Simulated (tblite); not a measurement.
**Geometry relaxation of C₇H₁₃GaO (part 2 of 2)**

The same run, continued: C₇H₁₃GaO, SMILES C=[C]([GaH2])OCC1CCC1; GFN2-xTB geometry optimisation, gas phase (tblite 0.8.0). It belongs to a series of runs on one base structure; here: H on C replaced by cBu.

Geometry of the input (Å):
```
C  3.0241  1.0323  0.2277
C  2.3920  -0.1033  0.1053
Ga 3.2110  -1.8082  -0.7109
O  1.0878  -0.3285  0.5382
C  0.1504  0.6376  0.1495
C  -1.2610  0.3796  0.6121
C  -1.7101  -0.9607  0.0451
C  -3.0536  -0.3249  -0.1335
C  -2.3362  0.9947  -0.2437
H  2.5609  1.9294  0.6805
H  4.0425  1.0753  -0.1552
H  2.9677  -2.9253  0.1603
H  4.6124  -1.4561  -1.5019
H  0.1993  0.6697  -0.9768
H  0.4775  1.6214  0.5523
H  -1.4711  0.5447  1.6991
H  -1.1728  -1.0977  -0.9299
H  -1.6545  -1.8057  0.7476
H  -3.6414  -0.4620  0.8166
H  -3.6079  -0.6048  -1.0450
H  -2.8594  1.8613  0.2334
H  -1.9680  1.1507  -1.2724
```

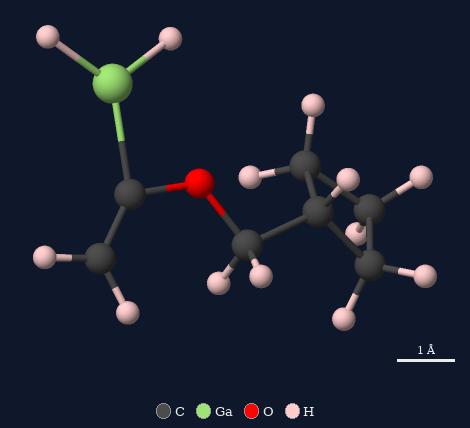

The geometry at step 109 of the log (ball-and-stick view, seen at a tilt).

Trajectory as extended XYZ, continued:
```
22
Properties=species:S:1:pos:R:3:forces:R:3 step=54 energy=-729.45617
C     3.0477    1.3642   -0.1261   -0.0190   0.0120   0.0070
C     2.5490    0.1348   -0.1352    0.0020   0.0240   0.0690
Ga    3.1043   -1.7840   -0.2323   -0.0630  -0.0200   0.0020
O     1.2237   -0.2322   -0.0293    0.0510   0.0470   0.0590
C     0.2326    0.7847    0.0591    0.0470  -0.0040  -0.0150
C    -1.0850    0.2281    0.5846    0.0730   0.0800   0.0430
C    -1.6055   -1.0886   -0.0160    0.0960   0.0550   0.0340
C    -2.9633   -0.4209   -0.2694    0.0170   0.0330  -0.0070
C    -2.3565    0.9433    0.0878    0.0590   0.0110   0.0400
H     2.4434    2.2578   -0.0476    0.0600   0.0080  -0.0390
H     4.1154    1.5155   -0.1821   -0.0720  -0.0750  -0.0370
H     1.9081   -2.7860   -0.1816   -0.0460  -0.0330   0.0050
H     4.5634   -2.4162   -0.3655   -0.0050   0.0600   0.0070
H     0.0932    1.2135   -0.9439    0.0190   0.0280   0.0480
H     0.5853    1.5664    0.7460   -0.0350   0.0260  -0.1050
H    -1.0406    0.1793    1.6731    0.0010  -0.0300   0.0280
H    -1.0736   -1.3788   -0.9178   -0.0140  -0.0060  -0.0500
H    -1.6111   -1.9236    0.6786   -0.0040  -0.0780  -0.0450
H    -3.7234   -0.7366    0.4396   -0.0690  -0.0280  -0.0240
H    -3.3499   -0.5088   -1.2788   -0.0740  -0.0300  -0.0690
H    -2.8950    1.5258    0.8307   -0.0160  -0.0070   0.0560
H    -2.1724    1.5819   -0.7757   -0.0090  -0.0740  -0.0100
22
Properties=species:S:1:pos:R:3:forces:R:3 step=72 energy=-729.49948
C     3.0973    1.3789   -0.2206   -0.0130   0.0240  -0.0040
C     2.5679    0.1713   -0.0958   -0.0370   0.0000   0.0150
Ga    2.9635   -1.7860   -0.1290    0.0170  -0.0470  -0.0010
O     1.2441   -0.1573    0.1155    0.0000   0.0160  -0.0170
C     0.2253    0.8305    0.0743    0.0120   0.0380   0.0000
C    -1.0602    0.2128    0.6013    0.0140  -0.0010   0.0030
C    -1.5373   -1.0748   -0.0954    0.0190  -0.0020  -0.0040
C    -2.9237   -0.4442   -0.2901   -0.0110  -0.0180  -0.0110
C    -2.3685    0.9078    0.1842   -0.0080  -0.0060  -0.0030
H     2.5379    2.3024   -0.1601   -0.0100  -0.0170  -0.0240
H     4.1604    1.4721   -0.3742   -0.0180  -0.0040  -0.0010
H     1.6955   -2.7035   -0.1940    0.0550  -0.0100   0.0220
H     4.4029   -2.4835   -0.1297   -0.0320  -0.0040   0.0110
H     0.1004    1.1646   -0.9651   -0.0030   0.0040   0.0070
H     0.5032    1.6934    0.6920    0.0500   0.0070   0.0050
H    -0.9725    0.0835    1.6815   -0.0180  -0.0080  -0.0070
H    -1.0142   -1.2739   -1.0286    0.0180   0.0340  -0.0050
H    -1.5025   -1.9715    0.5184   -0.0110  -0.0060  -0.0050
H    -3.6796   -0.8578    0.3726   -0.0110   0.0080   0.0320
H    -3.3063   -0.4634   -1.3074   -0.0180   0.0170  -0.0250
H    -2.9202    1.4040    0.9802    0.0060  -0.0360   0.0010
H    -2.2237    1.6139   -0.6316   -0.0010   0.0110   0.0110
22
Properties=species:S:1:pos:R:3:forces:R:3 step=91 energy=-729.51121
C     3.0759    1.3711   -0.3115    0.0080   0.0100  -0.0220
C     2.5598    0.1648   -0.1330   -0.0340   0.0250   0.0090
Ga    2.9228   -1.7981   -0.0414    0.0080  -0.0280  -0.0050
O     1.2354   -0.1455    0.0994   -0.0190   0.0200   0.0130
C     0.2311    0.8596    0.0861   -0.0020   0.0010   0.0030
C    -1.0440    0.2125    0.6045    0.0080  -0.0300  -0.0050
C    -1.4944   -1.0440   -0.1631    0.0180   0.0000  -0.0260
C    -2.9000   -0.4424   -0.3102    0.0140  -0.0430  -0.0150
C    -2.3800    0.8899    0.2527   -0.0180  -0.0140   0.0000
H     2.4992    2.2856   -0.2960    0.0170  -0.0100  -0.0040
H     4.1351    1.4713   -0.4776    0.0200   0.0130  -0.0090
H     1.6558   -2.7102   -0.0960   -0.0050  -0.0040   0.0170
H     4.3311   -2.5369    0.0694    0.0270   0.0150   0.0060
H     0.0992    1.2200   -0.9441    0.0000   0.0010   0.0360
H     0.5293    1.7019    0.7251   -0.0040  -0.0290  -0.0150
H    -0.9306    0.0233    1.6730   -0.0200  -0.0030   0.0100
H    -0.9719   -1.1568   -1.1111   -0.0030  -0.0180  -0.0120
H    -1.4221   -1.9799    0.3870   -0.0310   0.0270  -0.0120
H    -3.6410   -0.9239    0.3241    0.0020   0.0320   0.0120
H    -3.2840   -0.4026   -1.3272   -0.0160   0.0090   0.0050
H    -2.9368    1.2959    1.0933    0.0020   0.0080   0.0300
H    -2.2803    1.6638   -0.5051    0.0280   0.0180  -0.0140
22
Properties=species:S:1:pos:R:3:forces:R:3 step=109 energy=-729.52549
C     3.0567    1.3253   -0.4619   -0.0140  -0.0060   0.0300
C     2.5380    0.1416   -0.1693    0.0140   0.0340   0.0090
Ga    2.9914   -1.7863    0.0863    0.0210  -0.0290  -0.0020
O     1.2383   -0.1543    0.1769    0.0130   0.0130   0.0030
C     0.2284    0.8452    0.1658    0.0150   0.0020   0.0170
C    -1.0598    0.1612    0.5975   -0.0110   0.0250  -0.0020
C    -1.5183   -1.0030   -0.3003   -0.0180   0.0350   0.0000
C    -2.9301   -0.3994   -0.3380   -0.0330   0.0210  -0.0040
C    -2.3865    0.8855    0.3081   -0.0310   0.0250  -0.0110
H     2.5068    2.2563   -0.4559   -0.0170  -0.0300  -0.0300
H     4.1046    1.3819   -0.7101   -0.0200   0.0360  -0.0020
H     1.7707   -2.7505    0.2504    0.0010   0.0130   0.0050
H     4.4537   -2.4231    0.1754   -0.0190  -0.0020  -0.0060
H     0.1369    1.2624   -0.8480   -0.0040  -0.0510   0.0440
H     0.4958    1.6554    0.8587   -0.0030  -0.0080  -0.0150
H    -0.9655   -0.1370    1.6428    0.0040  -0.0170  -0.0070
H    -1.0181   -0.9890   -1.2674   -0.0330  -0.0390   0.0080
H    -1.4328   -1.9981    0.1302    0.0170   0.0220  -0.0180
H    -3.6336   -0.9275    0.3031    0.0230   0.0090   0.0040
H    -3.3790   -0.2874   -1.3228    0.0320   0.0170  -0.0050
H    -2.9360    1.2524    1.1732    0.0470  -0.0360   0.0200
H    -2.2720    1.7078   -0.3962    0.0150  -0.0310  -0.0350
22
Properties=species:S:1:pos:R:3:forces:R:3 step=127 energy=-729.53698
C     2.9962    1.3172   -0.5390   -0.0020   0.0140   0.0120
C     2.5541    0.1359   -0.1341    0.0060  -0.0100  -0.0150
Ga    3.0626   -1.7697    0.1852   -0.0140  -0.0230   0.0030
O     1.2755   -0.1802    0.2712   -0.0070   0.0000   0.0080
C     0.2455    0.7949    0.2175    0.0010  -0.0120  -0.0040
C    -1.0572    0.1064    0.5855    0.0000   0.0030  -0.0240
C    -1.5534   -0.9800   -0.3858    0.0000  -0.0040  -0.0050
C    -2.9517   -0.3453   -0.3516   -0.0020   0.0050   0.0010
C    -2.3551    0.8933    0.3357    0.0040  -0.0090  -0.0030
H     2.3857    2.2076   -0.5821    0.0050   0.0170  -0.0090
H     4.0262    1.4232   -0.8374   -0.0030  -0.0040   0.0070
H     1.8654   -2.7314    0.4854    0.0080   0.0130   0.0060
H     4.5251   -2.4036    0.1768    0.0140   0.0010  -0.0030
H     0.1903    1.2087   -0.7991   -0.0050  -0.0220   0.0130
H     0.4682    1.6104    0.9205   -0.0030  -0.0050  -0.0100
H    -0.9856   -0.2707    1.6068    0.0130   0.0180   0.0050
H    -1.0794   -0.9074   -1.3631    0.0030   0.0020   0.0030
H    -1.4751   -2.0062   -0.0347   -0.0060   0.0140   0.0040
H    -3.6436   -0.8867    0.2902    0.0050   0.0030  -0.0110
H    -3.4242   -0.1777   -1.3171   -0.0010   0.0120   0.0110
H    -2.8736    1.2568    1.2199   -0.0110  -0.0100   0.0000
H    -2.2063    1.7239   -0.3524   -0.0070  -0.0020   0.0110
22
Properties=species:S:1:pos:R:3:forces:R:3 step=145 energy=-729.54024
C     2.9797    1.2930   -0.5782    0.0200   0.0360   0.0150
C     2.5545    0.1250   -0.1205    0.0020  -0.0220  -0.0220
Ga    3.1236   -1.7506    0.2651   -0.0020  -0.0200  -0.0060
O     1.2789   -0.1990    0.2837    0.0100   0.0160   0.0090
C     0.2414    0.7666    0.2011   -0.0150  -0.0090  -0.0020
C    -1.0599    0.0784    0.5725    0.0010  -0.0100  -0.0110
C    -1.5836   -0.9567   -0.4386    0.0020  -0.0190   0.0000
C    -2.9693   -0.2982   -0.3732    0.0010  -0.0180  -0.0020
C    -2.3572    0.8864    0.3911    0.0220  -0.0260  -0.0050
H     2.3566    2.1704   -0.6722   -0.0050   0.0180  -0.0100
H     4.0123    1.4029   -0.8678   -0.0080  -0.0090   0.0070
H     1.9643   -2.7019    0.7077    0.0030  -0.0050   0.0100
H     4.5927   -2.3666    0.1594   -0.0130   0.0080   0.0040
H     0.1881    1.1543   -0.8249    0.0040   0.0130  -0.0020
H     0.4558    1.5989    0.8864   -0.0080   0.0000  -0.0010
H    -0.9634   -0.3430    1.5737    0.0120   0.0070   0.0180
H    -1.1090   -0.8583   -1.4134   -0.0070  -0.0200   0.0040
H    -1.5291   -1.9955   -0.1222    0.0040   0.0040  -0.0200
H    -3.6743   -0.8699    0.2257   -0.0190   0.0200   0.0140
H    -3.4323   -0.0633   -1.3288    0.0040   0.0180  -0.0070
H    -2.8659    1.1809    1.3057   -0.0010   0.0100   0.0060
H    -2.2142    1.7656   -0.2339   -0.0070   0.0100   0.0000
22
Properties=species:S:1:pos:R:3:forces:R:3 step=163 energy=-729.54282
C     2.9869    1.3157   -0.5528    0.0000  -0.0010  -0.0010
C     2.5664    0.1349   -0.1231    0.0030  -0.0030  -0.0010
Ga    3.1447   -1.7373    0.2725    0.0020  -0.0010   0.0040
O     1.2845   -0.2139    0.2402   -0.0020   0.0010  -0.0050
C     0.2364    0.7387    0.1515   -0.0050   0.0010   0.0010
C    -1.0547    0.0537    0.5626   -0.0010  -0.0070  -0.0010
C    -1.6191   -0.9805   -0.4285    0.0020  -0.0010   0.0000
C    -2.9802   -0.2694   -0.3818    0.0030   0.0000   0.0000
C    -2.3437    0.8813    0.4141    0.0040  -0.0040   0.0020
H     2.3520    2.1822   -0.6706   -0.0020  -0.0010   0.0020
H     4.0272    1.4439   -0.8034    0.0010  -0.0010  -0.0010
H     2.0100   -2.6801    0.7916    0.0010   0.0030  -0.0020
H     4.6058   -2.3577    0.1095   -0.0020   0.0020   0.0010
H     0.1654    1.1070   -0.8808    0.0020   0.0010  -0.0030
H     0.4520    1.5866    0.8168   -0.0010   0.0040   0.0040
H    -0.9255   -0.3595    1.5642   -0.0010   0.0020  -0.0010
H    -1.1399   -0.9318   -1.4046    0.0010  -0.0010   0.0010
H    -1.6072   -2.0122   -0.0859   -0.0060   0.0030  -0.0010
H    -3.7300   -0.8164    0.1853    0.0040   0.0010   0.0010
H    -3.4021    0.0029   -1.3467    0.0000   0.0060   0.0020
H    -2.8413    1.1467    1.3439   -0.0020   0.0020   0.0020
H    -2.1982    1.7845   -0.1757   -0.0020  -0.0050  -0.0050
```

Results in brief:

| quantity | value |
| --- | --- |
| outcome | converged |
| total energy | −729.5428 eV |
| hardware | 1 CPU thread, shared host |
| wall time | 2.4 s |
| peak memory | 0.18 GiB |

Hardware used: one thread of Arm Neoverse N1. The machine was shared with other jobs.
